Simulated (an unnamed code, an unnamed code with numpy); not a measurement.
# Band extrema and thermoelectric coefficients of AlN (6H polytype, cell built by hand), part 3 of 4

How do electrons and holes move in AlN (6H polytype, cell built by hand)? Find the band edges, their curvature and the transport coefficients against doping.

unnamed code; DFT r2SCAN, scalar-relativistic, plane waves, PAW; PAW set soft_1.

So far, gap on the ground-state mesh (eV): step 2 (a first look on a coarse mesh) 4.42; step 3 (relaxing cell and atoms, k-mesh 9×9×2, smearing width 0.02 eV) 4.56. The relaxed cell has a = 3.094, c = 15.081 Å (conventional setting).

### Step 6. Effective masses

Central differences along 13 directions give the curvature at each extremum. Two step lengths are used, which the caption names.

The input, input.yaml:

```yaml
crystal:
  lattice:
    - [3.094301554, 0.0, 0.0]
    - [-1.547150777, 2.6797437528, 0.0]
    - [0.0, 0.0, 15.080855829]
  atoms:
    - { symbol: Al, position: [0.0, 0.0, 0.0001459516] }
    - { symbol: Al, position: [0.3333333333, 0.6666666667, 0.1658870141] }
    - { symbol: Al, position: [0.6666666667, 0.3333333333, 0.3330509981] }
    - { symbol: Al, position: [0.0, 0.0, 0.5001459516] }
    - { symbol: Al, position: [0.6666666667, 0.3333333333, 0.6658870141] }
    - { symbol: Al, position: [0.3333333333, 0.6666666667, 0.8330509981] }
    - { symbol: "N", position: [0.0, 0.0, 0.1252948819] }
    - { symbol: "N", position: [0.3333333333, 0.6666666667, 0.2917521939] }
    - { symbol: "N", position: [0.6666666667, 0.3333333333, 0.4588689604] }
    - { symbol: "N", position: [0.0, 0.0, 0.6252948819] }
    - { symbol: "N", position: [0.6666666667, 0.3333333333, 0.7917521939] }
    - { symbol: "N", position: [0.3333333333, 0.6666666667, 0.9588689604] }
kpoints:
  mp_grid: { grid: [9, 9, 2] }
hamiltonian:
  xc: r2scan
  pseudopotentials: { kind: paw, paw: { folder: soft_1 } }
scf:
  occupations: { method: gaussian, width: 0.01 }
  n_extra_bands: 18
output:
  eigenvalues: true
  eigenstates:
    kpoints:
      - [0.0, -0.5, 0.0]
      - [0.003939787, -0.501969894, 0.0]
      - [0.0, -0.496588044, 0.0]
      - [0.0, -0.5, 0.019201542]
      - [0.00278585, -0.498980308, 0.0]
      - [0.00278585, -0.503805542, 0.0]
      - [0.00278585, -0.501392925, 0.013577541]
      - [0.00278585, -0.501392925, -0.013577541]
      [... 151 more points cut here ...]
basis:
  ecutwfc: 600.0
checkpoint:
  read: start.run
  write: ck
  compress: false
  write_wavefunctions: false
  write_every: 100000
```

Command:

```console
$ dft run input.yaml --threads 4 --pin off --max-ram 10240MiB --backend cpu --events-out ev --progress --plain --runs-dir out
```

Numbers of over 12 decimals in the logs are rounded to 6 here.

Output:

```text
[...]
Crystal: 12 atoms, lattice volume = 125.049 Å³
Basis set: ecut = 600 eV, 4189 PW (Γ), exchange–correlation on 100×100×500 points (64 copies of the dense FFT grid, shifted against one another)
Bands: 42, of which v1, the nominal top of the filled ones, is band 24 counted from 1 (23 counted from 0)
Symmetry: 12 space group operations
[...]
k-points: 24 of 162
[...]
SCF iter   2: F=-5570.729691 eV  HF=-5570.729691 eV  |F-HF|=4.55e-12  |Δ(HF+E_count)|=   9.78e-7  Δρ=9.45e-8  dr2=8.32e-12  dr2_τ=2.24e-12  ethr=1.00e-12  ⟨swp⟩=5.5  Hψ=3470  notcnv=0
SCF 1 converged in 2 iterations: F = -5570.729691 eV  dr2 = 8.32e-12
[...]
SCF converged after 2 iterations
Free energy (F): -5570.729691 eV
[...]
Internal energy: -5570.729691 eV  (E = F + TS)
E sigma→0 (E₀):  -5570.729691 eV
Fermi energy:    9.031949 eV
[...]
--- Band table (eV; the first three rows and the last of 24) ---
  k-point 0: bands = [... 20 lower, 6.5595, 6.6909, 6.6909, 6.7524, 11.5985, 12.9929, 13.1320, 14.3734, ... 14 higher]
  k-point 1: bands = [... 20 lower, 6.6519, 6.6519, 6.6519, 6.6519, 12.0859, 12.0859, 13.9453, 13.9453, ... 14 higher]
  k-point 2: bands = [... 20 lower, 6.4568, 6.4859, 6.6690, 6.6957, 12.3115, 13.3950, 13.5157, 14.7140, ... 14 higher]
  k-point 23: bands = [... 20 lower, 5.3773, 5.3773, 5.6511, 5.6511, 13.2158, 13.2158, 13.6577, 13.6577, ... 14 higher]
```

Run time: 50 s. Hardware: 4 threads of Arm Neoverse V2, shared host; peak memory 1.1 GiB; 3.3 min of CPU time.

This step gave:

```
gap                             : 4.435 eV
least direct gap at the extrema : 4.846 eV
```

Principal masses from central differences at 0.008 and 0.03 1/Å; none where several bands meet, where no mass tensor could be fitted or where the gap at the point is too small for a parabola. Band extrema:

```csv
band,point,k1,k2,k3,valleys in the zone,degeneracy,E - E_VBM (eV),direct gap there (eV),m1 (m_e),m2 (m_e),m3 (m_e),DOS mass of one valley (m_e),conductivity mass (m_e),non-parabolicity (1/eV)
conduction,M,0,-0.5,0,3,1,4.435,4.986,0.382,0.516,0.887,0.559,0.528,-
conduction,Γ,0,0,0,1,1,4.846,4.846,0.295,0.298,0.299,0.297,0.297,-
valence,Γ,0,0,0,1,1,0,4.846,0.254,5.1,5.13,1.88,0.694,-
```

Cartesian directions of the cell. Directional masses, by row:

```csv
band,point,branch from the edge,offset from the edge (eV),m along 100 (m_e),m along 010 (m_e),m along 001 (m_e),m along 110 (m_e),m along 101 (m_e),m along 011 (m_e),m along 111 (m_e)
conduction,M,1,0,0.382,0.516,0.887,0.439,0.535,0.652,0.528
conduction,Γ,1,0,0.298,0.299,0.295,0.298,0.297,0.297,0.297
valence,Γ,1,0,4.45,4.46,0.252,4.46,0.48,0.479,0.725
valence,Γ,2,0.0615,39.1,-,4.12,-,7.7,7.98,11.1
valence,Γ,3,0.0615,0.311,0.31,4.12,0.31,0.575,0.575,0.447
```

Band alignment, in eV, zero at the valence-band maximum:

|  | energy (eV) |
| --- | --- |
| conduction M | 4.43 |
| conduction Γ | 4.85 |
| valence Γ | 0.00 |
| valence Γ | -0.06 |
| valence Γ | -0.06 |

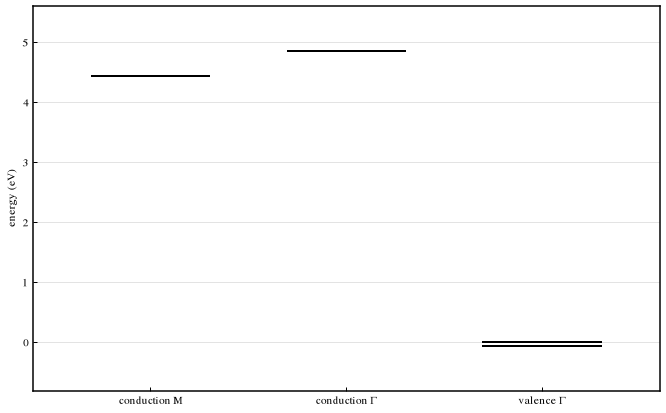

Band alignment.

The refined gap is 4.435 eV, 124 meV under the value on the ground-state mesh, which misses an extremum.

### Step 7. Boltzmann transport at constant relaxation time

Boltzmann transport with one relaxation time: doping only moves the chemical potential, and τ drops out of the Seebeck and Hall coefficients.

This step: DFT r2SCAN, scalar-relativistic, plane waves, PAW; PAW set soft_1 (unnamed code with numpy post-processing).

This step gave:

```
hole density-of-states mass at 300 K     : 2.96 m_e, all valleys
electron density-of-states mass at 300 K : 1.27 m_e, all valleys; rough where light
gap used                                 : 4.435 eV
```

Rigid bands, constant relaxation time; rows that the mesh does not resolve are left out; y agrees with x. Transport, by row, the first 40 of 48 rows:

```
T (K)  doping (cm^-3, + holes)  mu - E_VBM (eV)  S x (uV/K)  S z (uV/K)  sigma/tau x (1/(Ω m s))  sigma/tau z (1/(Ω m s))  kappa_e/tau x (W/(m K s))  kappa_e/tau z (W/(m K s))  S² sigma/tau x (W/(m K² s))  S² sigma/tau z (W/(m K² s))  R_H, B along z (cm³/C)  Lorenz number (1e-8 V²/K²)  conductivity mass (m_e)  minority/majority carriers  mean S with tau ~ 1/DOS (uV/K)
  300                 -1.00e21            4.738       -37.2       -34.8                  5.95e19                  3.25e19                    4.24e14                    2.29e14                      8.23e10                      3.94e10                -0.00614                        2.37                    0.558                    3.30e-81                           -23.4
  300                 -3.00e20            4.574       -71.6       -58.2                  1.84e19                  1.26e19                    1.29e14                    8.07e13                      9.46e10                      4.28e10                 -0.0204                        2.28                    0.512                    6.20e-78                           -37.5
  300                 -1.00e20            4.491      -129.1      -133.3                  6.28e18                  4.40e18                    3.87e13                    2.42e13                      1.05e11                      7.82e10                  -0.061                           2                    0.498                    4.60e-76                          -101.4
  300                 -3.00e19            4.439      -219.2        -233                  1.90e18                  1.24e18                    1.06e13                    6.47e12                      9.14e10                      6.73e10                  -0.203                        1.83                    0.503                    1.10e-74                          -191.2
  300                 -1.00e19            4.405      -310.3      -327.2                  6.35e17                  4.01e17                    3.41e12                    2.06e12                      6.12e10                      4.29e10                  -0.608                        1.77                    0.506                    1.30e-73                          -281.7
  300                 -3.00e18            4.372      -412.9      -430.9                  1.91e17                  1.19e17                    1.01e12                    6.06e11                      3.25e10                      2.20e10                   -2.03                        1.75                    0.507                    1.60e-72                            -384
  300                 -1.00e18            4.343      -507.2      -525.6                  6.36e16                  3.94e16                    3.35e11                    2.01e11                      1.64e10                      1.09e10                   -6.08                        1.74                    0.507                    1.40e-71                          -478.2
  300                 -1.00e17            4.283      -705.5        -724                  6.36e15                  3.94e15                    3.35e10                    2.00e10                       3.17e9                       2.06e9                   -60.8                        1.74                    0.508                    1.40e-69                          -676.5
  300                  1.00e17           0.1849         921       812.6                  6.32e14                  2.77e15                     5.03e9                    1.27e10                       5.36e8                       1.83e9                    65.5                        1.88                     2.09                    1.40e-69                           741.4
  300                  1.00e18           0.1253       722.7       614.3                  6.32e15                  2.77e16                    5.02e10                    1.27e11                       3.30e9                      1.05e10                    6.55                        1.88                      2.1                    1.40e-71                           543.1
  300                  3.00e18           0.0968       628.3       519.9                  1.90e16                  8.29e16                    1.51e11                    3.80e11                       7.49e9                      2.24e10                    2.18                        1.88                      2.1                    1.60e-72                           448.7
  300                  1.00e19           0.0654       525.3         417                  6.33e16                  2.74e17                    5.00e11                    1.26e12                      1.75e10                      4.76e10                   0.655                        1.88                     2.11                    1.40e-73                           346.1
  300                  3.00e19           0.0361       432.8       324.8                  1.91e17                  8.02e17                    1.49e12                    3.73e12                      3.58e10                      8.46e10                   0.219                        1.89                     2.14                    1.50e-74                           254.5
  300                  1.00e20            0.002       335.3       228.8                  6.48e17                  2.47e18                    4.83e12                    1.19e13                      7.29e10                      1.29e11                  0.0657                         1.9                     2.24                    1.20e-75                             161
  300                  3.00e20          -0.0334       251.5       151.8                  2.04e18                  6.21e18                    1.40e13                    3.19e13                      1.29e11                      1.43e11                  0.0219                        1.94                     2.46                    1.00e-76                            93.1
  300                  1.00e21          -0.0835       161.8        86.2                  7.58e18                  1.42e19                    4.74e13                    8.47e13                      1.99e11                      1.05e11                 0.00653                        2.04                     2.88                    4.50e-78                              62
  600                 -1.00e21             4.73       -73.3       -60.6                  5.91e19                  3.17e19                    8.12e14                    4.05e14                      3.17e11                      1.17e11                -0.00614                        2.26                    0.564                    1.00e-40                           -40.7
  600                 -3.00e20            4.557      -133.1      -116.2                  1.83e19                  1.16e19                    2.37e14                    1.37e14                      3.24e11                      1.56e11                 -0.0204                        2.12                    0.527                    9.90e-39                           -85.3
  600                 -1.00e20             4.46      -208.7      -198.5                  6.18e18                  4.11e18                    7.50e13                    4.23e13                      2.69e11                      1.62e11                 -0.0612                        1.95                    0.513                    1.90e-37                          -162.6
  600                 -3.00e19            4.383      -305.6      -299.9                  1.86e18                  1.24e18                    2.17e13                    1.21e13                      1.74e11                      1.11e11                  -0.204                        1.86                    0.511                    2.80e-36                          -260.8
  600                 -1.00e19            4.322      -398.4      -394.1                  6.23e17                  4.12e17                    7.16e12                    3.96e12                      9.88e10                      6.40e10                  -0.611                        1.84                     0.51                    2.80e-35                            -354
  600                 -3.00e18            4.258      -501.5      -497.8                  1.87e17                  1.23e17                    2.14e12                    1.18e12                      4.70e10                      3.06e10                   -2.04                        1.83                     0.51                    3.20e-34                          -457.2
  600                 -1.00e18            4.201      -595.9      -592.4                  6.23e16                  4.11e16                    7.11e11                    3.93e11                      2.21e10                      1.44e10                   -6.11                        1.83                     0.51                    2.90e-33                          -551.7
  600                 -1.00e17            4.082      -794.3      -790.8                  6.23e15                  4.11e15                    7.11e10                    3.93e10                       3.93e9                       2.57e9                   -61.1                        1.82                     0.51                    2.90e-31                          -750.1
  600                  1.00e17           0.4461        1024       932.4                  7.77e14                  1.48e15                     9.33e9                    1.46e10                       8.15e8                       1.28e9                    64.7                        1.83                     2.79                    2.90e-31                           881.9
  600                  1.00e18            0.327       825.7         734                  7.77e15                  1.48e16                    9.33e10                    1.46e11                       5.30e9                       7.95e9                    6.47                        1.83                     2.79                    2.90e-33                           683.6
  600                  3.00e18           0.2702       731.1       639.4                  2.33e16                  4.42e16                    2.80e11                    4.39e11                      1.25e10                      1.81e10                    2.16                        1.83                     2.79                    3.20e-34                             589
  600                  1.00e19           0.2078       627.4       535.9                  7.78e16                  1.47e17                    9.33e11                    1.46e12                      3.06e10                      4.22e10                   0.647                        1.83                     2.79                    2.90e-35                           485.7
  600                  3.00e19           0.1506       532.8       441.9                  2.34e17                  4.38e17                    2.80e12                    4.37e12                      6.64e10                      8.56e10                   0.216                        1.84                      2.8                    3.20e-36                           392.2
  600                  1.00e20           0.0868       429.6       340.5                  7.83e17                  1.43e18                    9.35e12                    1.44e13                      1.45e11                      1.65e11                  0.0646                        1.85                     2.83                    2.80e-37                           292.6
  600                  3.00e20            0.026       336.1         252                  2.38e18                  4.02e18                    2.83e13                    4.22e13                      2.69e11                      2.55e11                  0.0215                        1.87                     2.89                    2.90e-38                           209.1
  600                  1.00e21          -0.0496       235.7       166.2                  8.24e18                  1.14e19                    9.77e13                    1.31e14                      4.57e11                      3.14e11                 0.00637                        1.96                     3.04                    2.00e-39                           137.7
  900                 -1.00e21            4.716      -105.3         -83                  5.86e19                  3.02e19                    1.15e15                    5.16e14                      6.51e11                      2.08e11                -0.00615                        2.13                    0.573                    4.80e-27                             -61
  900                 -3.00e20            4.528      -179.4      -158.4                  1.81e19                  1.07e19                    3.38e14                    1.71e14                      5.82e11                      2.69e11                 -0.0205                        2.01                    0.541                    1.80e-25                          -124.9
  900                 -1.00e20            4.411      -262.7      -244.3                  6.09e18                  3.78e18                    1.10e14                    5.62e13                      4.20e11                      2.26e11                 -0.0613                        1.92                     0.53                    2.40e-24                          -207.2
  900                 -3.00e19            4.306      -362.2      -345.6                  1.83e18                  1.15e18                    3.25e13                    1.66e13                      2.40e11                      1.38e11                  -0.204                        1.88                    0.526                    3.10e-23                            -307
  900                 -1.00e19            4.218      -455.6      -439.7                  6.12e17                  3.85e17                    1.08e13                    5.49e12                      1.27e11                      7.45e10                  -0.613                        1.87                    0.525                    2.90e-22                          -400.6
  900                 -3.00e18            4.123      -558.9      -543.2                  1.84e17                  1.16e17                    3.23e12                    1.64e12                      5.74e10                      3.41e10                   -2.04                        1.87                    0.525                    3.30e-21                            -504
  900                 -1.00e18            4.038      -653.5      -637.8                  6.12e16                  3.86e16                    1.08e12                    5.48e11                      2.61e10                      1.57e10                   -6.12                        1.86                    0.525                    3.00e-20                          -598.5
  900                 -1.00e17            3.859      -851.8      -836.2                  6.12e15                  3.86e15                    1.08e11                    5.48e10                       4.44e9                       2.70e9                   -61.2                        1.86                    0.525                    3.00e-18                          -796.9
```

(Continued in part 4 of 4.)

[Launcher and loader lines and one remark on files are left out of these logs.]

[Logs are printed without paths, hosts, clocks, repeated set-up lines and the standing remarks that a program may print on its own settings, such as how far it seeks lower states.]

[Hosts, paths, dates, database ids (printed as entryN), source tags and the programs' standing remarks are cut or masked in the printed files.]
